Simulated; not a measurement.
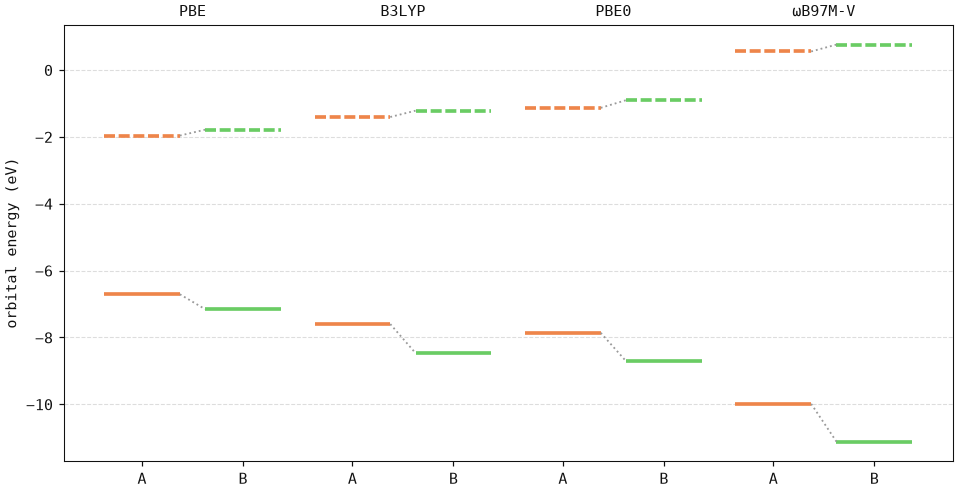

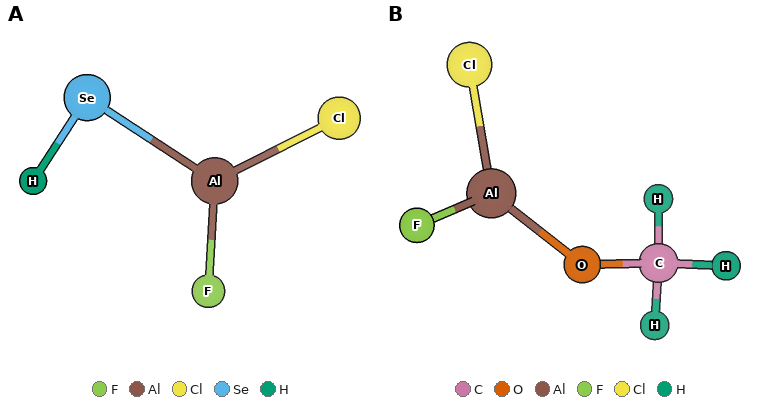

One change: A, AlHSeClF (SMILES [F][Al]([Cl])[SeH]), becomes B, CH₃AlClFO (SMILES C[O][Al]([F])[Cl]). SeH on Al is replaced by CH₃O (bound through O). HOMO (solid) and LUMO (dashed) computed in def2-TZVPP at PBE0-D4/def2-TZVP geometries, both minima by their frequencies, gas phase. Empty levels above zero depend strongly on the basis.

What does the change do to HOMO and LUMO?

PBE: the HOMO falls by 0.45 eV, the LUMO rises by 0.18 eV, and the separation goes from 4.75 to 5.37 eV. B3LYP: the HOMO falls by 0.87 eV, the LUMO rises by 0.19 eV, and the separation goes from 6.19 to 7.25 eV. PBE0: the HOMO falls by 0.85 eV, the LUMO rises by 0.23 eV, and the separation goes from 6.73 to 7.80 eV. ωB97M-V: the HOMO falls by 1.13 eV, the LUMO rises by 0.21 eV, and the separation goes from 10.54 to 11.88 eV.

Do the functionals agree on the effect?

They agree on the direction for both levels; the HOMO shift lies between −1.13 and −0.45 eV and the LUMO shift between 0.18 and 0.23 eV, while the separations themselves differ by up to 6.5 eV between functionals.

Note: one conformer of each flexible molecule.
